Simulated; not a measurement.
# HfSi3O8: single-point calculation

- system: HfSi3O8 (P1, 12 atoms in the cell)
- method: DFT, RPBE, plane waves, norm-conserving potentials, no spin polarisation

The structure was made by a generator, so it may or may not be a known phase.

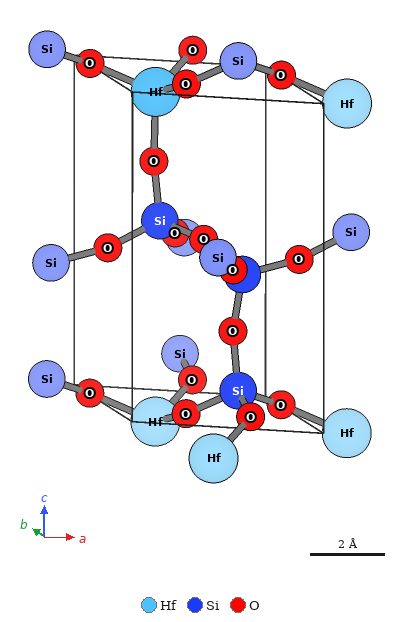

Fig. 1: The input geometry (ball-and-stick view of the cell of the calculation, seen slightly off an axis; neighbours outside the cell are drawn fainter). An atom can appear more than once, as a periodic image.

The input:
```yaml
crystal:
  lattice:
    - [5.2965284093, 0.0128568703, -0.0026222234]
    - [-2.6163019618, 4.5946070272, 0.0069703671]
    - [-0.1455491856, -0.1269538503, 9.0991443319]
  atoms:
    - { symbol: Hf, position: [0.3227950256, 0.6639330161, 0.9375245485] }
    - { symbol: Si, position: [0.6778318151, 0.3384557129, 0.4325972327] }
    - { symbol: Si, position: [0.6523034297, 0.3255356258, 0.0808936148] }
    - { symbol: Si, position: [0.3481879872, 0.67378602, 0.5468044115] }
    - { symbol: O, position: [0.62251555, 0.0133995337, 0.0354381021] }
    - { symbol: O, position: [0.5238327371, 0.4981638965, 0.515906732] }
    - { symbol: O, position: [0.0236993167, 0.4997885336, 0.4723623962] }
    - { symbol: O, position: [0.9563971182, 0.5860750096, 0.0195161993] }
    - { symbol: O, position: [0.3235326427, 0.6961786638, 0.7235953896] }
    - { symbol: O, position: [0.6344771325, 0.3570824693, 0.2570558496] }
    - { symbol: O, position: [0.5269997305, -0.0010322358, 0.4792949132] }
    - { symbol: O, position: [0.3874275148, 0.3486347545, 0.9990116105] }
kpoints:
  mp_grid: { grid: [6, 6, 4] }
hamiltonian:
  xc: rpbe
  pseudopotentials: { kind: nc }
scf:
  occupations: { method: fixed }
output:
  forces: true
  eigenvalues: true
  stress: true
```

Launch command:
```bash
dft run input.yaml --threads 4 --pin off --max-ram 8192MiB --backend cpu --events-out ev --progress --plain --runs-dir out
```

Log:
```
Engine: dft, aarch64-unknown-linux-gnu
Pseudopotentials: kind: nc
Pseudopotential: Hf, nc, valence charge 12, recommended cutoff 789.130201 eV (normal), Hf.nc.paw (PseudoDojo's, or run here from an input of PseudoDojo's: the run reads no file of this project's for it)
Pseudopotential: Si, nc, valence charge 4, recommended cutoff 489.804952 eV (normal), Si.nc.paw
Pseudopotential: O, nc, valence charge 6, recommended cutoff 1240 eV (normal), O.nc.paw
Functional definition: RPBE
  parameter kappa = 0.804
  parameter beta = 0.06672455060314922
  exchange = rpbe_x(kappa = kappa, mu = beta*pi^2/3)
  correlation = pbe_c(beta = beta)
Crystal: 12 atoms, lattice volume = 221.740 Å³
Basis set: ecut = 1240 eV, 21989 PW (Γ), exchange–correlation on 128×128×216 points (8 copies of the dense FFT grid, shifted against one another)
Bands: 48, of which v1, the nominal top of the filled ones, is band 36 counted from 1 (35 counted from 0)
Symmetry: 1 space group operations
Space group: P1 (ITA 1), of the structure as read, at distance tolerance 6.1e-5 Å
k-points: 76 of 144 (time reversal used)
Non-local potential: Hf, projectors of the file, l = 0: 2, l = 1: 2, l = 2: 2, l = 3: 2
Non-local potential: Si, projectors of the file, l = 0: 2, l = 1: 2, l = 2: 2
Non-local potential: O, projectors of the file, l = 0: 2, l = 1: 2, l = 2: 1
Initial density: superposition of atomic densities (chi_scale 0.1, normalization cell, long waves kept (reshape's long-wave potential 0.81 eV rms))
Initial wavefunctions: pseudopotential atomic-orbital guess
Functional: x = rpbe, c = pbe(β = 0.06672455060314922)
SCF iter   1: F=—  HF=-5621.613246 eV  |F-HF|=—  |Δ(HF+E_count)|=         —  Δρ=9.90e-2  dr2=2.30e1  ethr=3.10e-3  ⟨swp⟩=5.1  Hψ=17857  notcnv=0  defer=640
preconditioner: auto → Resta (q_TF=auto, 2.262 Å⁻¹)  ε∞=2.9  [insulator: Δε(μ)=3.252 eV  Ē_g=14.610 eV  n_scr=36 (ndim 8)  ℏωp=19.9 eV  f_vac=0.215  ε∞_Penn≈2.9]
SCF iter   2: F=—  HF=-5614.900813 eV  |F-HF|=—  |Δ(HF+E_count)|=    6.71e0  Δρ=3.80e-2  dr2=3.00e0  ethr=3.10e-3  ⟨swp⟩=3.6  Hψ=10367  notcnv=0  defer=745
SCF iter   3: F=—  HF=-5614.355833 eV  |F-HF|=—  |Δ(HF+E_count)|=   5.45e-1  Δρ=1.60e-2  dr2=7.63e-1  ethr=3.10e-3  ⟨swp⟩=4.1  Hψ=6946  notcnv=0  defer=338
automatic band count: iteration 3 solves 43 bands in place of 48: the levels show a gap, and the empty bands left out lie too high to hold charge; the band table lists the bands solved (type scf.n_extra_bands for more)
SCF iter   4: F=—  HF=-5614.250983 eV  |F-HF|=—  |Δ(HF+E_count)|=   1.05e-1  Δρ=7.50e-3  dr2=1.03e-1  ethr=1.06e-3  ⟨swp⟩=3.5  Hψ=5758  notcnv=0  defer=295
automatic band count: iteration 4 solves 42 bands in place of 43: the levels show a gap, and the empty bands left out lie too high to hold charge; the band table lists the bands solved (type scf.n_extra_bands for more)
SCF iter   5: F=—  HF=-5614.248862 eV  |F-HF|=—  |Δ(HF+E_count)|=   2.12e-3  Δρ=3.12e-3  dr2=2.20e-2  ethr=1.42e-4  ⟨swp⟩=3.3  Hψ=8235  notcnv=0  defer=302
SCF iter   6: F=—  HF=-5614.244937 eV  |F-HF|=—  |Δ(HF+E_count)|=   3.92e-3  Δρ=9.76e-4  dr2=2.29e-3  ethr=3.06e-5  ⟨swp⟩=3.5  Hψ=6226  notcnv=0  defer=228
automatic band count: iteration 6 solves 41 bands in place of 42: the levels show a gap, and the empty bands left out lie too high to hold charge; the band table lists the bands solved (type scf.n_extra_bands for more)
SCF iter   7: F=—  HF=-5614.242510 eV  |F-HF|=—  |Δ(HF+E_count)|=   2.43e-3  Δρ=4.50e-4  dr2=3.49e-4  ethr=3.18e-6  ⟨swp⟩=4.2  Hψ=6452  notcnv=0  defer=228
SCF iter   8: F=—  HF=-5614.242283 eV  |F-HF|=—  |Δ(HF+E_count)|=   2.27e-4  Δρ=1.64e-4  dr2=4.88e-5  ethr=4.84e-7  ⟨swp⟩=3.0  Hψ=6472  notcnv=0  defer=228
SCF iter   9: F=—  HF=-5614.242514 eV  |F-HF|=—  |Δ(HF+E_count)|=   2.31e-4  Δρ=3.57e-5  dr2=3.01e-6  ethr=6.78e-8  ⟨swp⟩=3.1  Hψ=6636  notcnv=0  defer=228
SCF iter  10: F=—  HF=-5614.242511 eV  |F-HF|=—  |Δ(HF+E_count)|=   3.28e-6  Δρ=2.56e-5  dr2=1.10e-6  ethr=4.17e-9  ⟨swp⟩=3.3  Hψ=7300  notcnv=0  defer=228
SCF iter  11: F=—  HF=-5614.242510 eV  |F-HF|=—  |Δ(HF+E_count)|=   1.91e-7  Δρ=6.56e-6  dr2=1.04e-7  ethr=1.53e-9  ⟨swp⟩=2.3  Hψ=5545  notcnv=0  defer=228
SCF iter  12: F=-5614.242510 eV  HF=-5614.242510 eV  |F-HF|=4.11e-8  |Δ(HF+E_count)|=   1.77e-7  Δρ=2.05e-6  dr2=1.04e-8  ethr=1.39e-10  ⟨swp⟩=17.4  Hψ=20619  notcnv=0
SCF 1 converged in 12 iterations: F = -5614.242510 eV  dr2 = 1.04e-8
```

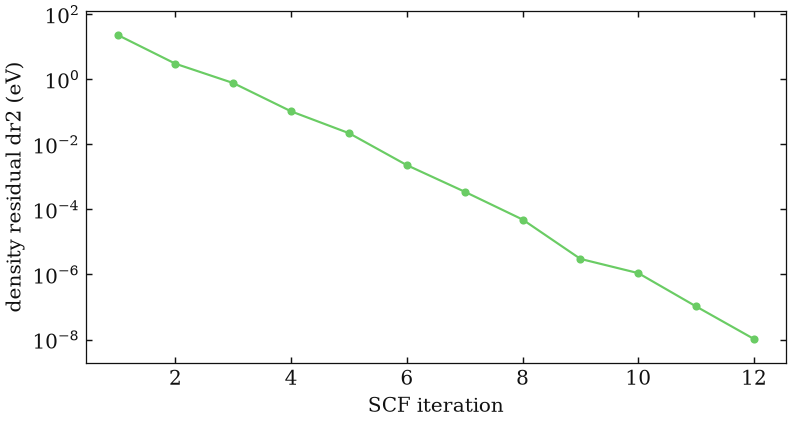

Fig. 2: Convergence of the self-consistent field: density residual dr2 against the SCF iteration. The residual falls at every step.

```
SCF converged after 12 iterations
Free energy (F): -5614.242510 eV
Harris-Foulkes:  -5614.242510 eV  (|F-HF|=4.11e-8)
Internal energy: -5614.242510 eV  (E = F + TS)
E sigma→0 (E₀):  -5614.242510 eV
Fermi energy:    0.719081 eV
--- Per-component energies (eV) ---
  E_band       = -651.828589
  E_kinetic    = 3123.878000
  E_local      = -6666.558708  (includes V_loc(G=0)·N_el)
  E_nonlocal   = -537.326991
  E_hartree    = 2435.558382
  E_xc         = -1559.408201
  E_vxc        = -1442.935530  (∫ρ·V_xc dr)
  E_ewald      = -2410.384993
  E_smearing   = -0.000000  (= −TS)
  E_closure    = 0.000000  (closes the sum)
  Σ components = -5614.242510   (vs F -5614.242510, Δ=0.00e0)
--- Forces (eV/Å), atoms counted from 1 ---
  atom   1  Hf    -0.00611042    -0.00396508     0.01808402
  atom   2  Si     0.00019830    -0.00058707    -0.01353658
  atom   3  Si     0.00229242    -0.00203301    -0.03048695
  atom   4  Si    -0.00052610     0.00214691     0.02012763
  atom   5  O      0.03291267     0.00071021     0.01438460
  atom   6  O      0.00918269    -0.00503769     0.02682504
  atom   7  O      0.00995428    -0.00154789    -0.01362418
  atom   8  O     -0.00858493     0.02346107     0.00128907
  atom   9  O     -0.01639447     0.01361368    -0.00197355
  atom  10  O     -0.01969026     0.00924151     0.00079409
  atom  11  O      0.01024215    -0.00541885    -0.00675425
  atom  12  O     -0.01350003    -0.03056917    -0.01509670
  max |Σ_I F_I| component: 3.22e-5 eV/Å
--- Stress (GPa, compression-positive) ---
        0.958429      -0.012381      -0.006700
       -0.012381       0.969833      -0.001930
       -0.006700      -0.001930       0.958609
  P = ⅓ Tr σ = 0.9623 GPa (9.623 kbar)
--- Band table (eV; the first three rows and the last of 76) ---
  k-point 0: bands = ["-59.2748", "-28.1507", "-28.1409", "-28.1031", "-18.2475", "-17.3184", "-16.5300", "-16.5163", "-16.5091", "-15.8087", "-15.5739", "-15.5709", "-8.4950", "-5.9985", "-4.8982", "-4.8816", "-4.1434", "-3.6981", "-3.1329", "-3.0582", "-1.7096", "-1.6332", "-1.5690", "-1.4955", "-1.4076", "-1.3170", "-1.1838", "-1.1253", "-0.7929", "-0.7578", "-0.0924", "0.0212", "0.1819", "0.5701", "0.6395", "0.7162", "5.8960", "7.3312", "7.4057", "7.6885", "8.1629"]
  k-point 1: bands = ["-59.2748", "-28.1507", "-28.1409", "-28.1031", "-18.2426", "-17.3428", "-16.5300", "-16.5165", "-16.4659", "-15.8332", "-15.5739", "-15.5708", "-8.4874", "-6.0203", "-4.8987", "-4.8813", "-4.1270", "-3.6750", "-3.1315", "-3.0562", "-1.7545", "-1.6468", "-1.5691", "-1.5267", "-1.4305", "-1.2297", "-1.1704", "-1.1141", "-0.8951", "-0.7685", "-0.0450", "0.1655", "0.2076", "0.4713", "0.5989", "0.7180", "6.0676", "7.2874", "7.3533", "7.4067", "8.0879"]
  k-point 2: bands = ["-59.2748", "-28.1507", "-28.1409", "-28.1031", "-18.2375", "-17.3660", "-16.5300", "-16.5166", "-16.4215", "-15.8606", "-15.5739", "-15.5708", "-8.4798", "-6.0417", "-4.8990", "-4.8811", "-4.1119", "-3.6497", "-3.1296", "-3.0548", "-1.8208", "-1.6385", "-1.5733", "-1.5169", "-1.4587", "-1.1789", "-1.1493", "-1.1053", "-0.9197", "-0.8598", "0.1009", "0.2223", "0.2536", "0.4180", "0.4832", "0.7191", "6.3996", "6.7963", "7.3589", "7.4087", "8.0191"]
  k-point 75: bands = ["-59.2748", "-28.1559", "-28.1426", "-28.1023", "-17.8652", "-17.4257", "-16.9859", "-16.5345", "-16.2520", "-15.9323", "-15.6385", "-15.5839", "-7.4971", "-6.3732", "-5.4214", "-4.6613", "-4.0566", "-3.5413", "-3.3333", "-3.0852", "-2.0043", "-1.8337", "-1.6112", "-1.5537", "-1.4513", "-1.2741", "-1.1034", "-0.8329", "-0.6605", "-0.5392", "-0.2930", "-0.1952", "0.0467", "0.1455", "0.3567", "0.5170", "7.1013", "7.2329", "7.7420", "7.9493", "8.1697"]
```

Summary:

| quantity | value |
| --- | --- |
| outcome | converged |
| space group (tolerance 0.01 Å) | P1 (1) |
| electrons treated | 72 |
| free energy | −5614.2425 eV |
| Fermi energy | 0.719 eV |
| gap on the k-point mesh | 5.18 eV |
| pressure | 0.96 GPa |
| largest force (length of the vector) | 0.037 eV/Å |
| hardware | 4 threads of Arm Neoverse V1, 24 GiB of memory available, shared host |
| wall time | 2.2 min (CPU time 8.7 min) |
| peak memory | 2.7 GiB |

Notes:

Settings chosen away from the usual ones: hamiltonian.xc set to rpbe (from pbe); hamiltonian.pseudopotentials set to {"kind": "nc"}; basis.ecutwfc removed. Spin–orbit coupling is left out, which matters for Hf.
